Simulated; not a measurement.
# CH5BO: molecular dynamics

Aim: follow the molecule's vibrations and see whether its bonds hold. The start is relaxed first. Runs: 40 steps of 4 fs at constant energy, with velocities drawn for 3000 K; 188 steps of 1 fs under a Langevin thermostat, set from 500 K to 1500 K by a schedule. SMILES of the start: CBO.

Method: RKS PBE/def2-SVP.

## (1) The system as given

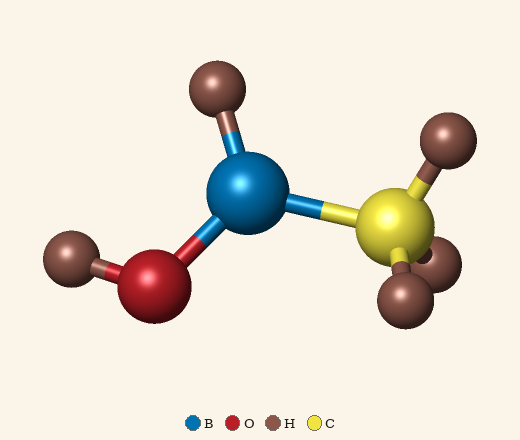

Start, viewed from a chosen angle; boron blue, oxygen red, hydrogen brown, carbon yellow.

Structure file:

```xyz
8

B     0.0000    0.0000    0.0000
O     0.0000    0.0000    1.4100
H    -0.9095   -0.2814    1.7471
C     1.3856    0.0000   -0.8000
H     1.7152   -1.0462   -0.9702
H     1.2491    0.5080   -1.7774
H     2.1552    0.5381   -0.2082
H    -1.0305    0.0000   -0.5950
```

## (2) Relaxing the start

input.yaml reads:

```yaml
crystal:
  periodic: [false, false, false]
  atoms:
    - { symbol: B, position_ang: [0.0, 0.0, 0.0] }
    - { symbol: O, position_ang: [0.0, 0.0, 1.41] }
    - { symbol: H, position_ang: [-0.9095, -0.2814, 1.7471] }
    - { symbol: C, position_ang: [1.3856, 0.0, -0.8] }
    - { symbol: H, position_ang: [1.7152, -1.0462, -0.9702] }
    - { symbol: H, position_ang: [1.2491, 0.508, -1.7774] }
    - { symbol: H, position_ang: [2.1552, 0.5381, -0.2082] }
    - { symbol: H, position_ang: [-1.0305, 0.0, -0.595] }
basis:
  gaussian: { orbitals: def2-SVP }
hamiltonian:
  xc: pbe
relax:
  f_tol: 0.02
  max_steps: 40
```

On the command line:

```bash
$ dft run input.yaml --threads 2 --pin off --max-ram 3072MiB --backend cpu --events-out ev --progress --plain --runs-dir out
```

The log of the run (excerpt; [...] marks lines left out):

```text
Warning: RAYON_NUM_THREADS=2 ignored (pool sized by the plan → 2); use --threads N
[...]
Functional definition: PBE
[...]
745 factors; their error is unknown
[...]
mean field -3835.17624240 eV, -140.9401273325 hartree, gradient 6.3e-5 eV, S^2 0.000000; 0 other end points of the search recorded, 0 dependent functions left out
[...]
reference -3835.17627205 eV, -140.9401284219 hartree; 12, 12 occupied and 55, 55 virtual orbitals, 745 factors
relax step   1: F+E_penalty+E_count = -3835.17624240 eV  Δ(F+E_penalty+E_count) = +0.000e0 eV  max|allowed force component| = 1.321e0 eV/Å  Δτ_max = 0.0000 Å  (25 SCF iters, accepted)
[...]
relax step   6: F+E_penalty+E_count = -3835.35122565 eV  Δ(F+E_penalty+E_count) = -1.305e-2 eV  max|allowed force component| = 2.053e-1 eV/Å  Δτ_max = 0.0597 Å  (26 SCF iters, accepted)
[...]
relax step   7: F+E_penalty+E_count = -3835.35265528 eV  Δ(F+E_penalty+E_count) = -1.430e-3 eV  max|allowed force component| = 8.808e-3 eV/Å  Δτ_max = 0.0227 Å  (26 SCF iters, accepted)
745 factors; their error is unknown
[...]
mean field -3835.35265528 eV, -140.9466103861 hartree, gradient 1.2e-5 eV, S^2 0.000000; 1 other end points of the search recorded, 0 dependent functions left out
[...]
reference -3835.35268477 eV, -140.9466114700 hartree; 12, 12 occupied and 55, 55 virtual orbitals, 745 factors
Total energy: -3835.35268477 eV, -140.9466114700 hartree
Atom 0 at     0.015009    -0.106242     0.010808 Å, force    -0.005132    -0.000738     0.008808 eV/Å
Atom 1 at    -0.016177     0.110523     1.358241 Å, force     0.006379     0.003371    -0.000715 eV/Å
Atom 2 at    -0.911392     0.002824     1.725838 Å, force    -0.001236     0.000485    -0.000730 eV/Å
Atom 3 at     1.376100     0.014226    -0.759389 Å, force     0.002338    -0.001290    -0.007185 eV/Å
Atom 4 at     1.620424    -0.958926    -1.239925 Å, force     0.003639    -0.000405    -0.000455 eV/Å
Atom 5 at     1.280120     0.734913    -1.600434 Å, force     0.004351     0.004214     0.002703 eV/Å
Atom 6 at     2.228359     0.317694    -0.119762 Å, force    -0.002914    -0.001610     0.000510 eV/Å
Atom 7 at    -1.027342    -0.396512    -0.569077 Å, force    -0.007425    -0.004028    -0.002937 eV/Å
Dipole moment:    -0.203117    -0.028664     0.076247 e Å
```

Run time: 6.7 s. Hardware: 2 threads of Arm Neoverse V1, shared host; peak memory 0.13 GiB.

The steps of the relaxation:

```
step  energy from step 1 (eV)  largest force component (eV/Å)
   1                   0.0000                          1.3211
   2                  -0.0086                          2.8063
   3                  -0.0836                          2.1800
   4                  -0.1608                          0.5084
   5                  -0.1619                          0.2399
   6                  -0.1750                          0.2053
   7                  -0.1764                          0.0088
```

Step 1 is the start.

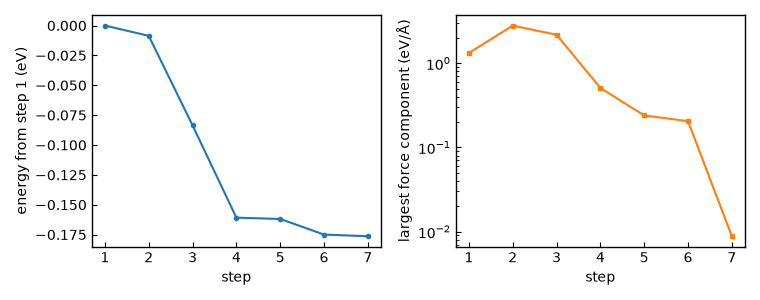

How energy and force went from step to step.

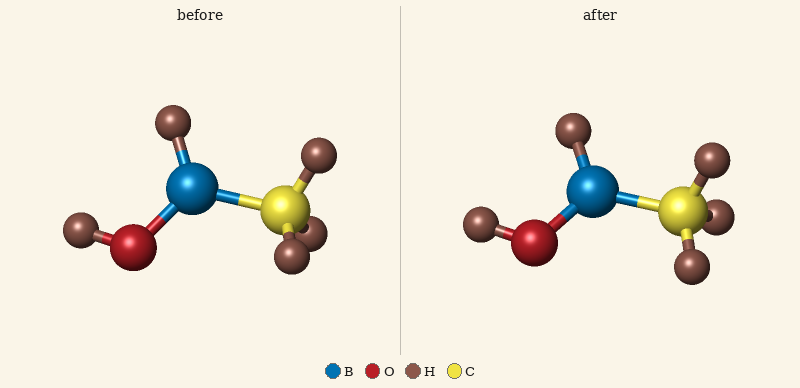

Before and after, at one scale.

After: Bond lengths: B1–O2 1.365 Å, O2–H3 0.974 Å, B1–C4 1.569 Å, C4–H5 1.112 Å, C4–H6 1.112 Å, C4–H7 1.108 Å, B1–H8 1.228 Å. Angles: B1–O2–H3 112.1°, O2–B1–C4 119.5°, O2–B1–H8 119.0°, C4–B1–H8 121.5°, B1–C4–H5 109.6°, B1–C4–H6 110.3°, B1–C4–H7 113.9°, H5–C4–H6 105.0°, H5–C4–H7 108.7°, H6–C4–H7 109.0°.

## (3) Run 1

40 steps of 4 fs at constant energy, with velocities drawn for 3000 K, from the relaxed start.

input.yaml reads:

```yaml
crystal:
  periodic: [false, false, false]
  atoms:
    - { symbol: B, position_ang: [0.015009, -0.106242, 0.010808] }
    - { symbol: O, position_ang: [-0.016177, 0.110523, 1.358241] }
    - { symbol: H, position_ang: [-0.911392, 0.002824, 1.725838] }
    - { symbol: C, position_ang: [1.3761, 0.014226, -0.759389] }
    - { symbol: H, position_ang: [1.620424, -0.958926, -1.239925] }
    - { symbol: H, position_ang: [1.28012, 0.734913, -1.600434] }
    - { symbol: H, position_ang: [2.228359, 0.317694, -0.119762] }
    - { symbol: H, position_ang: [-1.027342, -0.396512, -0.569077] }
basis:
  gaussian: { orbitals: def2-SVP }
hamiltonian:
  xc: pbe
md:
  timestep: 4.0
  n_steps: 40
  ensemble: nve
  temperature: 3000.0
  initial_velocities: maxwell_boltzmann
  seed: 100570
```

On the command line:

```bash
$ dft run input.yaml --threads 2 --pin off --max-ram 3072MiB --backend cpu --events-out ev --progress --plain --runs-dir out
```

The log of the run (excerpt; [...] marks lines left out):

```text
Warning: RAYON_NUM_THREADS=2 ignored (pool sized by the plan → 2); use --threads N
[...]
[... 1 set-up line as earlier in the session ...]
[...]
745 factors; their error is unknown
[...]
mean field -3835.35264932 eV, -140.9466101672 hartree, gradient 2.3e-5 eV, S^2 0.000000; 0 other end points of the search recorded, 0 dependent functions left out
[...]
reference -3835.35267903 eV, -140.9466112591 hartree; 12, 12 occupied and 55, 55 virtual orbitals, 745 factors
md step     0: t =     0.00 fs  T =  3000.0 K  F+E_penalty+E_count = -3835.35264932 eV  E_kin = 2.326680 eV  conserved = -3833.02596934 eV  (25 SCF iters)
[...]
md step     5: t =    20.00 fs  T = 132524.2 K  F+E_penalty+E_count = -3810.45175311 eV  E_kin = 102.780485 eV  conserved = -3707.67126855 eV  (2630 SCF iters)
[...]
md step    10: t =    40.00 fs  T = 155708.2 K  F+E_penalty+E_count = -3805.28079438 eV  E_kin = 120.761073 eV  conserved = -3684.51972115 eV  (877 SCF iters)
[...]
md step    15: t =    60.00 fs  T = 175955.9 K  F+E_penalty+E_count = -3795.68346040 eV  E_kin = 136.464371 eV  conserved = -3659.21908912 eV  (599 SCF iters)
[...]
WARN: mean field -3794.14865419 eV, -139.4323912750 hartree, gradient 3.4e-6 eV, S^2 0.000000; 0 other end points of the search recorded, 0 dependent functions left out; starts or descents were cut at the limit of passes or no minimum was shown, so a lower state may exist
[...]
WARN: mean field -3794.01269809 eV, -139.4273949806 hartree, gradient 3.1e-6 eV, S^2 0.000000; 0 other end points of the search recorded, 0 dependent functions left out; starts or descents were cut at the limit of passes or no minimum was shown, so a lower state may exist
[...]
WARN: mean field -3793.93963285 eV, -139.4247098824 hartree, gradient 7.1e-6 eV, S^2 0.000000; 0 other end points of the search recorded, 0 dependent functions left out; starts or descents were cut at the limit of passes or no minimum was shown, so a lower state may exist
[...]
WARN: mean field -3793.88503560 eV, -139.4227034708 hartree, gradient 2.9e-6 eV, S^2 0.000000; 0 other end points of the search recorded, 0 dependent functions left out; starts or descents were cut at the limit of passes or no minimum was shown, so a lower state may exist
md step    20: t =    80.00 fs  T = 173385.7 K  F+E_penalty+E_count = -3793.88503560 eV  E_kin = 134.470992 eV  conserved = -3659.41404332 eV  (648 SCF iters)
WARN: mean field -3793.84241821 eV, -139.4211373106 hartree, gradient 3.0e-6 eV, S^2 0.000000; 0 other end points of the search recorded, 0 dependent functions left out; starts or descents were cut at the limit of passes or no minimum was shown, so a lower state may exist
md step    21: t =    84.00 fs  T = 173330.6 K  F+E_penalty+E_count = -3793.84241821 eV  E_kin = 134.428262 eV  conserved = -3659.41415626 eV  (359 SCF iters)
WARN: mean field -3793.81003767 eV, -139.4199473475 hartree, gradient 7.2e-6 eV, S^2 0.000000; 0 other end points of the search recorded, 0 dependent functions left out; starts or descents were cut at the limit of passes or no minimum was shown, so a lower state may exist
md step    22: t =    88.00 fs  T = 173288.7 K  F+E_penalty+E_count = -3793.81003767 eV  E_kin = 134.395749 eV  conserved = -3659.41428895 eV  (349 SCF iters)
```

## (4) More of the same log: dynamics from the start

The log, continued (excerpt; [...] marks lines left out):

```text
WARN: mean field -3793.78625544 eV, -139.4190733666 hartree, gradient 5.3e-6 eV, S^2 0.000000; 0 other end points of the search recorded, 0 dependent functions left out; starts or descents were cut at the limit of passes or no minimum was shown, so a lower state may exist
md step    23: t =    92.00 fs  T = 173257.8 K  F+E_penalty+E_count = -3793.78625544 eV  E_kin = 134.371827 eV  conserved = -3659.41442863 eV  (582 SCF iters)
WARN: mean field -3793.76937597 eV, -139.4184530576 hartree, gradient 4.2e-6 eV, S^2 0.000000; 0 other end points of the search recorded, 0 dependent functions left out; starts or descents were cut at the limit of passes or no minimum was shown, so a lower state may exist
[...]
WARN: mean field -3793.75773171 eV, -139.4180251392 hartree, gradient 1.5e-6 eV, S^2 0.000000; 0 other end points of the search recorded, 0 dependent functions left out; starts or descents were cut at the limit of passes or no minimum was shown, so a lower state may exist
[...]
WARN: mean field -3793.74985684 eV, -139.4177357429 hartree, gradient 6.7e-6 eV, S^2 0.000000; 0 other end points of the search recorded, 0 dependent functions left out; starts or descents were cut at the limit of passes or no minimum was shown, so a lower state may exist
[...]
WARN: mean field -3793.74454670 eV, -139.4175405987 hartree, gradient 2.6e-6 eV, S^2 0.000000; 0 other end points of the search recorded, 0 dependent functions left out; starts or descents were cut at the limit of passes or no minimum was shown, so a lower state may exist
md step    27: t =   108.00 fs  T = 173203.5 K  F+E_penalty+E_count = -3793.74454670 eV  E_kin = 134.329679 eV  conserved = -3659.41486798 eV  (475 SCF iters)
WARN: mean field -3793.74090091 eV, -139.4174066187 hartree, gradient 3.8e-6 eV, S^2 0.000000; 0 other end points of the search recorded, 0 dependent functions left out; starts or descents were cut at the limit of passes or no minimum was shown, so a lower state may exist
[...]
WARN: mean field -3793.73830214 eV, -139.4173111156 hartree, gradient 1.2e-6 eV, S^2 0.000000; 0 other end points of the search recorded, 0 dependent functions left out; starts or descents were cut at the limit of passes or no minimum was shown, so a lower state may exist
[...]
WARN: mean field -3793.73634724 eV, -139.4172392743 hartree, gradient 2.1e-6 eV, S^2 0.000000; 0 other end points of the search recorded, 0 dependent functions left out; starts or descents were cut at the limit of passes or no minimum was shown, so a lower state may exist
[...]
WARN: mean field -3793.73479206 eV, -139.4171821225 hartree, gradient 2.4e-6 eV, S^2 0.000000; 0 other end points of the search recorded, 0 dependent functions left out; starts or descents were cut at the limit of passes or no minimum was shown, so a lower state may exist
md step    31: t =   124.00 fs  T = 173190.7 K  F+E_penalty+E_count = -3793.73479206 eV  E_kin = 134.319807 eV  conserved = -3659.41498463 eV  (483 SCF iters)
WARN: mean field -3793.73349253 eV, -139.4171343657 hartree, gradient 2.4e-10 eV, S^2 0.000000; 0 other end points of the search recorded, 0 dependent functions left out; starts or descents were cut at the limit of passes or no minimum was shown, so a lower state may exist
[...]
md step    35: t =   140.00 fs  T = 173185.1 K  F+E_penalty+E_count = -3793.73046960 eV  E_kin = 134.315471 eV  conserved = -3659.41499901 eV  (3497 SCF iters)
[...]
md step    39: t =   156.00 fs  T = 173181.4 K  F+E_penalty+E_count = -3793.72759388 eV  E_kin = 134.312592 eV  conserved = -3659.41500198 eV  (1902 SCF iters)
[...]
md step    40: t =   160.00 fs  T = 173180.7 K  F+E_penalty+E_count = -3793.72701053 eV  E_kin = 134.312008 eV  conserved = -3659.41500242 eV  (3395 SCF iters)
Total energy: -3793.72715430 eV, -139.4169014399 hartree
Atom 0 at    -4.480608    -3.261008     5.626483 Å, force     0.001789    -0.001513     0.000296 eV/Å
Atom 1 at    16.060011    -0.394583    -2.594228 Å, force    -0.001473    -0.000076     0.000598 eV/Å
Atom 2 at  -149.615250   -20.891174    83.130176 Å, force     0.000002     0.000000    -0.000001 eV/Å
Atom 3 at    -7.392590     6.162483     0.330769 Å, force    -0.000255     0.001578    -0.000997 eV/Å
Atom 4 at     4.724332   -35.232745   -15.095090 Å, force    -0.000038     0.000025     0.000035 eV/Å
Atom 5 at    -7.134188    15.104104   -31.677185 Å, force    -0.000022    -0.000014     0.000059 eV/Å
Atom 6 at    93.098626     8.785691    13.459575 Å, force     0.000000     0.000000     0.000002 eV/Å
Atom 7 at   -40.348215     0.522897   -62.100780 Å, force    -0.000002    -0.000001     0.000008 eV/Å
Dipole moment:    -1.340472     0.609418     2.520787 e Å
```

Wall time 8.5 min (2 threads of Arm Neoverse V1, shared host); peak memory 0.11 GiB.

## (5) Frames and traces

The trajectory, every 3 steps (energies from step 0):

```
time (fs)   T (K)  potential energy change (meV/atom)  total energy change (meV/atom)
      0.0    3000                                 0.0                            0.00
     12.0   37060                              2069.6                         5371.60
     24.0  132308                              3216.4                        15752.11
     36.0  137052                              3387.4                        16383.11
     48.0  157665                              3344.5                        18338.55
     60.0  175956                              4958.6                        21725.86
     72.0  173554                              5167.5                        21701.87
     84.0  173331                              5188.8                        21701.48
     96.0  173236                              5197.9                        21701.42
    108.0  173203                              5201.0                        21701.39
    120.0  173193                              5202.0                        21701.37
    132.0  173188                              5202.5                        21701.37
    144.0  173184                              5202.9                        21701.37
    156.0  173181                              5203.1                        21701.37
    160.0  173181                              5203.2                        21701.37
```

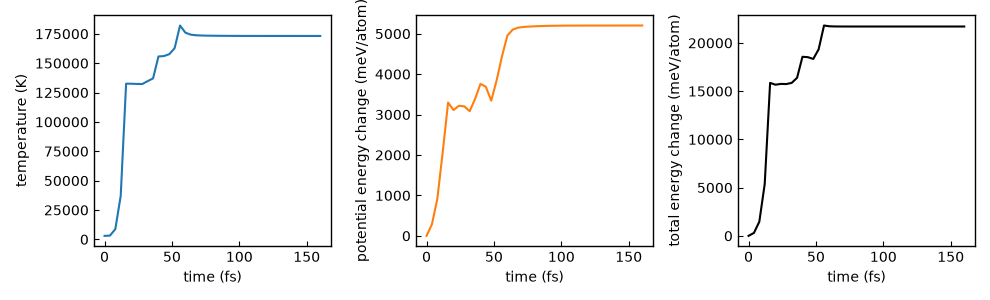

Time series of the run, each on its own scale.

Bonds that form or break, judged by distance (formed within 1.15 times the sum of covalent radii and held on average over 12 fs, broken when stretched by half; pairs already stretched at the start don't count as bonds):

```
time (fs)   bond   event
      8.0  C4–H5  breaks
     12.0  C4–H6  breaks
     16.0  B1–H8  breaks
     16.0  O2–H3  breaks
     16.0  C4–H7  breaks
     20.0  O2–C4   forms
     32.0  B1–O2  breaks
     36.0  B1–C4  breaks
     60.0  O2–C4  breaks
```

On run 1: The run blows up, reaching 182070 K, so it describes no real motion.

## (6) Run 2

188 steps of 1 fs under a Langevin thermostat, set from 500 K to 1500 K by a schedule, from the relaxed start.

input.yaml: that of step 3 with these lines changed.

```diff
@@ -16,7 +16,11 @@
 md:
-  timestep: 4.0
-  n_steps: 40
-  ensemble: nve
-  temperature: 3000.0
+  timestep: 1.0
+  n_steps: 188
+  ensemble: nvt_langevin
+  temperature: 500.0
   initial_velocities: maxwell_boltzmann
-  seed: 100570
+  seed: 139668
+  friction: 0.05
+  temperature_schedule:
+    - { n_steps: 46, end_temperature: 500.0 }
+    - { n_steps: 141, end_temperature: 1500.0 }
```

On the command line:

```bash
$ dft run input.yaml --threads 2 --pin off --max-ram 3072MiB --backend cpu --events-out ev --progress --plain --runs-dir out
```

The log of the run (excerpt; [...] marks lines left out):

```text
Warning: RAYON_NUM_THREADS=2 ignored (pool sized by the plan → 2); use --threads N
[...]
[... 1 set-up line as earlier in the session ...]
[...]
745 factors; their error is unknown
[...]
mean field -3835.35264932 eV, -140.9466101672 hartree, gradient 2.3e-5 eV, S^2 0.000000; 0 other end points of the search recorded, 0 dependent functions left out
[...]
reference -3835.35267903 eV, -140.9466112591 hartree; 12, 12 occupied and 55, 55 virtual orbitals, 745 factors
md step     0: t =     0.00 fs  T =   437.5 K (target 500.0 K)  F+E_penalty+E_count = -3835.35264932 eV  E_kin = 0.452410 eV  (25 SCF iters)
[...]
md step    23: t =    23.00 fs  T =   312.1 K (target 500.0 K)  F+E_penalty+E_count = -3834.98583222 eV  E_kin = 0.322712 eV  (28 SCF iters)
[...]
md step    46: t =    46.00 fs  T =   581.4 K (target 500.0 K)  F+E_penalty+E_count = -3835.06694920 eV  E_kin = 0.601166 eV  (27 SCF iters)
[...]
md step    69: t =    69.00 fs  T =   590.8 K (target 659.6 K)  F+E_penalty+E_count = -3834.91193840 eV  E_kin = 0.610953 eV  (28 SCF iters)
[...]
md step    92: t =    92.00 fs  T =   559.1 K (target 822.7 K)  F+E_penalty+E_count = -3834.70474323 eV  E_kin = 0.578144 eV  (27 SCF iters)
md step    93: t =    93.00 fs  T =   576.5 K (target 829.8 K)  F+E_penalty+E_count = -3834.62685798 eV  E_kin = 0.596114 eV  (28 SCF iters)
md step    94: t =    94.00 fs  T =   596.2 K (target 836.9 K)  F+E_penalty+E_count = -3834.58927185 eV  E_kin = 0.616481 eV  (28 SCF iters)
```

## (7) More of the same log: dynamics from the start

Output, continued (excerpt; [...] marks lines left out):

```text
md step    95: t =    95.00 fs  T =   709.2 K (target 844.0 K)  F+E_penalty+E_count = -3834.57231854 eV  E_kin = 0.733360 eV  (27 SCF iters)
[...]
md step   118: t =   118.00 fs  T =   789.1 K (target 1007.1 K)  F+E_penalty+E_count = -3834.62120825 eV  E_kin = 0.815995 eV  (26 SCF iters)
[...]
md step   141: t =   141.00 fs  T =   934.6 K (target 1170.2 K)  F+E_penalty+E_count = -3834.16808407 eV  E_kin = 0.966447 eV  (27 SCF iters)
[...]
md step   164: t =   164.00 fs  T =   779.8 K (target 1333.3 K)  F+E_penalty+E_count = -3834.86263036 eV  E_kin = 0.806391 eV  (27 SCF iters)
[...]
md step   187: t =   187.00 fs  T =  1375.6 K (target 1496.5 K)  F+E_penalty+E_count = -3834.19602106 eV  E_kin = 1.422531 eV  (27 SCF iters)
[...]
md step   188: t =   188.00 fs  T =  1280.0 K (target 1500.0 K)  F+E_penalty+E_count = -3834.33436601 eV  E_kin = 1.323613 eV  (27 SCF iters)
Total energy: -3834.33439572 eV, -140.9091900374 hartree
Atom 0 at     0.026662    -0.234024    -0.075004 Å, force     0.444119     0.592377    -0.821281 eV/Å
Atom 1 at     0.228488    -0.339347     1.321977 Å, force    -0.699458    -0.410740    -2.351648 eV/Å
Atom 2 at    -0.636078    -0.741697     1.532530 Å, force    -0.084456     0.254759     0.917828 eV/Å
Atom 3 at     1.345783    -0.164126    -1.155365 Å, force    -2.525254    -2.517148     4.568155 eV/Å
Atom 4 at     0.866089    -0.350662    -2.079345 Å, force    -0.060699    -0.951132    -1.749060 eV/Å
Atom 5 at     1.763492     0.784888    -1.160967 Å, force     1.406149     2.440154     0.110346 eV/Å
Atom 6 at     1.976220    -0.939785    -0.574764 Å, force    -0.219973     0.742795    -1.577444 eV/Å
Atom 7 at    -1.230592    -0.250976    -0.571746 Å, force     1.739573    -0.151065     0.903105 eV/Å
Dipole moment:    -0.185556    -0.108748     0.061728 e Å
```

Run time: 2.2 min. Hardware: 2 threads of Arm Neoverse V1, shared host; peak memory 0.11 GiB.

(Part 1 of 2 ends here.)
